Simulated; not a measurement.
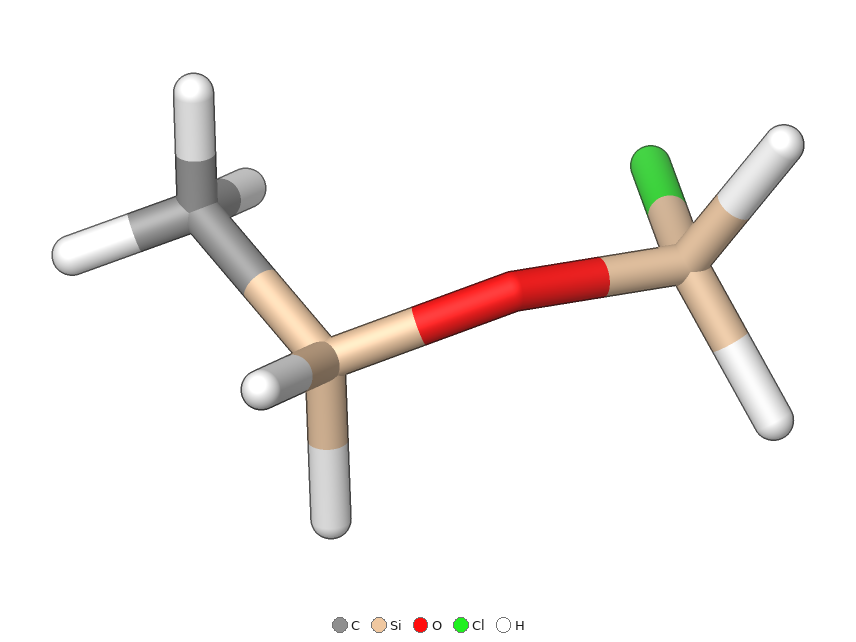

Starting geometry of the run.

Input file:

```yaml
crystal:
  periodic: [false, false, false]
  atoms:
    - {symbol: C, position_ang: [-0.342591, 1.864472, 0.294540]}
    - {symbol: Si, position_ang: [0.544177, 0.390082, 0.990552]}
    - {symbol: O, position_ang: [0.771045, -0.752965, -0.177771]}
    - {symbol: Si, position_ang: [0.067303, -1.933152, -1.027952]}
    - {symbol: Cl, position_ang: [-1.781457, -1.325514, -1.696616]}
    - {symbol: H, position_ang: [-1.330478, 1.583407, -0.077223]}
    - {symbol: H, position_ang: [-0.470987, 2.628040, 1.066743]}
    - {symbol: H, position_ang: [0.221783, 2.305875, -0.530163]}
    - {symbol: H, position_ang: [-0.235528, -0.214161, 2.104994]}
    - {symbol: H, position_ang: [1.893592, 0.758793, 1.487412]}
    - {symbol: H, position_ang: [0.895808, -2.230617, -2.213340]}
    - {symbol: H, position_ang: [-0.155866, -3.129562, -0.187177]}
basis:
  gaussian: {orbitals: "6-31G*"}
hamiltonian: {xc: {name: PBE}}
md: {timestep: 1 fs, n_steps: 30, ensemble: nve, temperature: 1000, initial_velocities: maxwell_boltzmann, seed: 850}
```

It was started with:

```sh
dft run in.yaml --threads 4 --pin off --events-out ev --progress --plain --max-ram 10444MiB
```

Result (its end):

```
mean field -31460.00216299 eV, -1156.1337551347 hartree, gradient 2.0e-5 eV, S^2 0.000000; 1 other end points of the search recorded, 0 dependent functions left out
the calculation of the forces begins
reference -31460.00220258 eV, -1156.1337565894 hartree; 33, 33 occupied and 68, 68 virtual orbitals, 1253 factors
md step    30: t =    30.00 fs  T =   380.7 K  F+E_penalty+E_count = -31460.00216299 eV  E_kin = 0.492036 eV  conserved = -31459.51012670 eV  (28 SCF iters)
Total energy: -31460.00220258 eV, -1156.1337565894 hartree
Atom 0 at    -0.452119     2.025552     0.397697 Å, force    -0.012712    -1.520241    -1.288792 eV/Å
Atom 1 at     0.438449     0.357925     0.886280 Å, force     2.339434     1.536764    -0.914813 eV/Å
Atom 2 at     0.967648    -0.850156    -0.223625 Å, force    -1.227579     0.301306    -0.131142 eV/Å
Atom 3 at     0.080010    -2.062570    -0.995018 Å, force     0.441350     1.527130     0.542444 eV/Å
Atom 4 at    -1.741814    -1.210158    -1.670475 Å, force     0.389068    -0.435435     0.101415 eV/Å
Atom 5 at    -1.438553     1.800673     0.762352 Å, force    -0.997845     0.556172     1.009818 eV/Å
Atom 6 at    -0.055342     3.028369     0.662871 Å, force     0.031055    -0.681455     0.219642 eV/Å
Atom 7 at    -0.714419     2.002688    -0.677896 Å, force     0.579114     0.232310    -0.210957 eV/Å
Atom 8 at    -0.091661    -0.227851     2.051040 Å, force    -1.578698    -1.069112     1.240665 eV/Å
Atom 9 at     1.725874     0.734062     1.528206 Å, force     0.473665     0.259298    -0.171501 eV/Å
Atom 10 at     0.949358    -2.454441    -2.117430 Å, force    -0.101398    -0.304342    -0.398814 eV/Å
Atom 11 at    -0.174718    -3.113571     0.009007 Å, force    -0.335454    -0.402395     0.002036 eV/Å
Dipole moment:    -0.106810    -0.048402     0.000872 e Å
```

Self-consistency was reached.

Timing: the run behind this (12 atoms in its input) took 62 s of wall time on 4 threads of Arm Neoverse N1. The host was shared, and the program was a development build.
